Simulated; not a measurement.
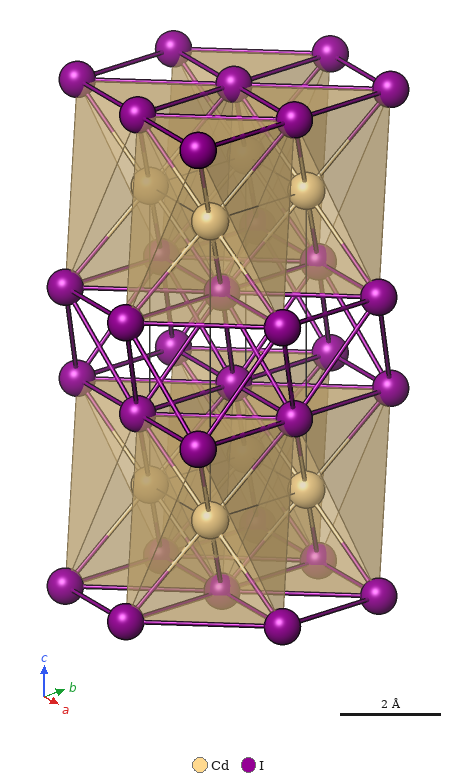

*The input geometry (polyhedral view of the cell of the calculation, seen slightly off an axis; polyhedra are completed across the faces of the cell).*

**CdI$_{2}$: field-gradient calculation**

CdI$_{2}$ (3 atoms in the cell), computed with DFT, PBEsol, all-electron PAW with datasets made for the crystal, scalar-relativistic, no spin polarisation.

It belongs to a series of runs on one base structure; here: volume scaled by 0.5, crystal datasets.

Input file:
```yaml
crystal:
  lattice:
    - [3.1639748409, 0.0, 0.0]
    - [-1.5819874204, 2.7400825892, 0.0]
    - [0.0, 0.0, 6.1704312064]
  atoms:
    - { symbol: Cd, position: [0.0, 0.0, 0.0] }
    - { symbol: I, position: [0.3333333333, 0.6666666667, 0.3108578756] }
    - { symbol: I, position: [0.6666666667, 0.3333333333, 0.6891421244] }
kpoints:
  mp_grid: { grid: [8, 8, 4] }
scf:
  occupations: { method: fermi_dirac, width: 0.03 }
hamiltonian:
  xc: pbesol
  pseudopotentials: { kind: all_electron, datasets: crystal }
output:
  forces: true
  stress: true
  eigenvalues: true
  efg: { contact_densities: true }
```

Run on 1 thread of Arm Neoverse V1, 24 GiB of memory available, shared host.

Launched with:
```bash
dft run input.yaml --threads 1 --pin off --max-ram 3072MiB --backend cpu --events-out ev --progress --plain --runs-dir out
```

Output:
```
hamiltonian.pseudopotentials.datasets: crystal makes datasets for this crystal and solves the spheres of its atoms anew in each pass: cutoff 280.0 eV, the density's 1120.0 eV; recipe 0fbded528bb1.33, for an error of 0.50 meV an atom under PBE, 1.5 meV for the cell; an energy difference from a run of another recipe may be off by several times the error for the cell, under r2SCAN by more, where some 0.1 meV an atom stays at smaller errors; Cd in spheres of 1.376 Å, 12 of its electrons in bands, 8 on its site; I in spheres of 1.270 Å, 7 of its electrons in bands, 10 on its site; only band paths and densities of states list, in semicore columns, the levels of the semicore shells that are solved separately: 4s of Cd, 4p of Cd, 4d of I
Cd, I: output.efg is read without spin–orbit coupling, which moves field gradients at and beside such atoms by some per cent and up to a factor of two; PAW files take it under magnetization.noncollinear and magnetization.spin_orbit
Engine: dft, aarch64-unknown-linux-gnu
Pseudopotentials: kind: all_electron
Pseudopotential: Cd, paw, valence charge 20, recommended cutoff 280 eV (normal), crystal/all_electron/pbesol/scalar/gaussian/Cd, Koelling and Harmon's equation, gaussian nucleus
Pseudopotential: I, paw, valence charge 17, recommended cutoff 280 eV (normal), crystal/all_electron/pbesol/scalar/gaussian/I, Koelling and Harmon's equation, gaussian nucleus
Functional definition: PBEsol
  exchange = pbesol_x
  correlation = pbesol_c
Crystal: 3 atoms, lattice volume = 53.495 Å³
Basis set: ecut = 280 eV, 599 PW (Γ), exchange–correlation on 36×36×72 points (8 copies of the dense FFT grid, shifted against one another)
Bands: 17, of which v1, the nominal top of the filled ones, is band 13 counted from 1 (12 counted from 0)
Symmetry: 12 space group operations
Space group: P-3m1 (ITA 164), of the structure as read, at distance tolerance 3.8e-5 Å
k-points: 35 of 256
Non-local potential: Cd, projectors of the file, l = 0: 1, l = 1: 1, l = 2: 2
Non-local potential: I, projectors of the file, l = 0: 1, l = 1: 1
PAW form: soft (Blöchl's): semilocal exchange-correlation on the pseudo side does not see the compensation charge
PAW one-centre angular grid: Cd, 590 points (default); XC on its mesh's 1869 points in the sphere
PAW one-centre angular grid: I, 110 points (default); XC on its mesh's 1831 points in the sphere
Initial density: superposition of atomic densities (neutral atoms: chi_scale 0, normalization atom)
Initial wavefunctions: pseudopotential atomic-orbital guess
Functional: x = pbesol(κ = 0.804, μ = 0.12345679012345678), c = pbesol(β = 0.046)
iter 1 solved again at ethr=4.25e-3 eV; its pass at ethr=1.00e-1 eV (dr2=1.11e0 eV) is discarded
SCF iter   1: F=—  HF=-539282.887918 eV  |F-HF|=—  |Δ(HF+E_count)|=         —  Δρ=2.92e-2  dr2=8.83e-1  ethr=4.25e-3  ⟨swp⟩=4.8  Hψ=3996  notcnv=0
preconditioner: auto → none  [insulator: Δε(μ)=0.101 eV  Ē_g=12.167 eV  σ=0.030 eV  W_gap=0.58  n_scr=10 (ndim 8)  ℏωp=25.9 eV  f_vac=0.000  D(μ)=0.74/eV (n_scr^D=2)  ε∞_Penn≈5.5]
SCF iter   2: F=—  HF=-539282.791356 eV  |F-HF|=—  |Δ(HF+E_count)|=   9.66e-2  Δρ=1.41e-2  dr2=6.52e-1  ethr=3.40e-3  ⟨swp⟩=3.9  Hψ=1722  notcnv=0  defer=2
SCF iter   3: F=—  HF=-539282.739890 eV  |F-HF|=—  |Δ(HF+E_count)|=   5.15e-2  Δρ=1.33e-2  dr2=4.79e-1  ethr=2.51e-3  ⟨swp⟩=3.6  Hψ=1541  notcnv=0  defer=1
iter 4 solved again at ethr=6.56e-6 eV; its pass at ethr=1.84e-3 eV (dr2=1.71e-3 eV) is discarded
SCF iter   4: F=—  HF=-539282.635780 eV  |F-HF|=—  |Δ(HF+E_count)|=   1.04e-1  Δρ=2.04e-3  dr2=1.85e-3  ethr=6.56e-6  ⟨swp⟩=3.1  Hψ=2908  notcnv=0  defer=5
SCF iter   5: F=—  HF=-539282.634561 eV  |F-HF|=—  |Δ(HF+E_count)|=   1.22e-3  Δρ=8.09e-4  dr2=3.99e-4  ethr=6.56e-6  ⟨swp⟩=3.1  Hψ=1184  notcnv=0  defer=3
SCF iter   6: F=—  HF=-539282.634232 eV  |F-HF|=—  |Δ(HF+E_count)|=   3.29e-4  Δρ=3.26e-4  dr2=5.58e-5  ethr=1.54e-6  ⟨swp⟩=3.1  Hψ=1500  notcnv=0  defer=2
SCF iter   7: F=—  HF=-539282.634206 eV  |F-HF|=—  |Δ(HF+E_count)|=   2.63e-5  Δρ=1.08e-4  dr2=7.36e-6  ethr=2.14e-7  ⟨swp⟩=3.0  Hψ=1516  notcnv=0  defer=1
SCF iter   8: F=—  HF=-539282.634201 eV  |F-HF|=—  |Δ(HF+E_count)|=   4.33e-6  Δρ=1.75e-5  dr2=1.72e-7  ethr=2.83e-8  ⟨swp⟩=3.0  Hψ=1383  notcnv=0  defer=1
SCF iter   9: F=-539282.634201 eV  HF=-539282.634201 eV  |F-HF|=2.11e-8  |Δ(HF+E_count)|=   1.38e-7  Δρ=5.49e-6  dr2=2.07e-8  ethr=6.63e-10  ⟨swp⟩=3.0  Hψ=1266  notcnv=0
SCF 1 converged in 9 iterations: F = -539282.634197 eV  dr2 = 2.07e-8
  Residual-converged pass: ⟨swp⟩=3.0  Hψ=1353  notcnv=0  max |occ|·‖R‖ = 6.4e-6 eV (tolerance 6.5e-6 eV)  dr2=2.03e-8  dr2_onsite=5.58e-8  max |Δocc| = 5.9e-11
  greatest PAW one-centre occupation: 0.965 electrons in one spin orbital (limit 2), on the Cd atom at site 0 (counted from 0), in its partial waves of l = 2
SCF converged after 9 iterations
Free energy (F): -539282.634197 eV
Harris-Foulkes:  -539282.634197 eV  (|F-HF|=2.11e-8)
Internal energy: -539282.630171 eV  (E = F + TS)
E sigma→0 (E₀):  -539282.632184 eV
Entropy (-TS):   -0.004025 eV (-1.342 meV/atom)
Past the cutoff: the bands carry plane waves up to 1.75 times it, of which those up to 1.5 times it add -0.000136 eV an atom, each by itself; the spheres take 0.000148 eV an atom off the energy for waves past 1.75 times it
By the cutoff:   a pressure is off by up to 0.006 GPa (1.2 times the spheres' own share and the shells' term, over an atom's volume, and 0.004 GPa: a bound that held against runs at twice the plane waves)
Past the cutoffs: a stress includes 0.0017 GPa for waves and charges beyond them, in addition to the slope of what the spheres take
In the spheres:  the bands' charges fall short by 1.2e-6 e at most (sound up to 1e-3), those of shells solved beside the bands by 3.1e-7 e (sound up to 5e-4)
Fermi energy:    24.049946 eV
--- Per-component energies (eV) ---
  E_band       = 391.290046
  E_kinetic    = 371.404246
  E_local      = -4413.283631  (includes V_loc(G=0)·N_el)
  E_nonlocal   = 267.622012
  E_hartree    = 2284.290157
  E_xc         = -312.802224
  E_vxc        = -346.516235  (∫ρ·V_xc dr)
  E_paw        = -546695.070248  (= ΣΔE_a)
  E_vpaw       = -16887.266721  (= ΣTr[D̂ρ^β])
  E_ewald      = -7615.531710
  E_smearing   = -0.004025  (= −TS)
  E_closure    = 16830.741227  (closes the sum)
  Σ components = -539282.634197   (vs F -539282.634197, Δ=0.00e0)
  The terms above E_closure are by the made datasets' own strengths, without shells solved beside the bands.
--- Forces (eV/Å), atoms counted from 1 ---
  atom   1  Cd    -0.00000000    -0.00000000     0.00000000
  atom   2  I     -0.00000000     0.00000000     0.00017396
  atom   3  I      0.00000000    -0.00000000    -0.00017396
  max |Σ_I F_I| component: 9.25e-18 eV/Å
--- Stress (GPa, compression-positive) ---
       76.460622      -0.000000      -0.000000
       -0.000000      76.460622       0.000000
       -0.000000       0.000000      76.813973
  P = ⅓ Tr σ = 76.5784 GPa (765.784 kbar)
  It holds what live shells' own plane waves past their cutoff add
--- PAW observables at the nuclei: V_zz in 10²¹ V/m², potentials from the cell's mean, atoms counted from 1 ---
  atom   1  Cd V_zz =    -4.549075   η = 0.0000   by run symmetry: allowed
            electrostatic potential = -7715.437880 V   contact ρ = 1034391.634758 e/Å³
  atom   2  I  V_zz =   +44.341513   η = 0.0000   by run symmetry: allowed
            electrostatic potential = -8899.564802 V   contact ρ = 1601511.463776 e/Å³
  atom   3  I  V_zz =   +44.341513   η = 0.0000   by run symmetry: allowed
            electrostatic potential = -8899.564802 V   contact ρ = 1601511.463776 e/Å³
--- Band table (eV; the first three rows and the last of 35) ---
  k-point 0: bands = ["4.8814", "7.6134", "12.1232", "13.0455", "13.0455", "13.3331", "13.4502", "13.4502", "21.4226", "23.5818", "23.5818", "24.2669", "24.2669", "25.1415", "28.7607", "31.0048"]
  k-point 1: bands = ["5.0394", "7.1623", "12.4708", "13.0475", "13.0475", "13.4502", "13.4502", "13.9234", "19.3731", "23.3274", "23.3274", "24.6038", "24.6038", "27.2753", "29.0186", "30.5834"]
  k-point 2: bands = ["5.2593", "6.7019", "12.6167", "13.0494", "13.0494", "13.4501", "13.4501", "15.2289", "17.3491", "23.1649", "23.1649", "24.8551", "24.8551", "28.5637", "29.7471", "30.4465"]
  k-point 34: bands = ["8.7454", "9.3363", "12.7814", "12.9696", "13.0855", "13.3564", "13.5411", "15.0437", "16.0465", "16.4768", "17.7664", "21.5821", "21.6258", "24.7609", "25.1593", "26.8444"]
```

Key numbers:

- outcome: converged
- space group (tolerance 0.01 Å): P-3m1 (164)
- electrons in bands (core shells apart): 26
- free energy: −539282.6342 eV
- Fermi energy: 24.050 eV
- pressure: 76.58 GPa
- field gradient V_zz (10²¹ V/m²): Cd −4.55, I 44.34, I 44.34
- largest force (length of the vector): under 0.001 eV/Å
- wall time: 9.7 s
- peak memory: 0.53 GiB

Remarks:

Warnings of the run: the field gradients leave out spin–orbit coupling. The cell is under a pressure of 77 GPa at this level, so it is not at its equilibrium volume.
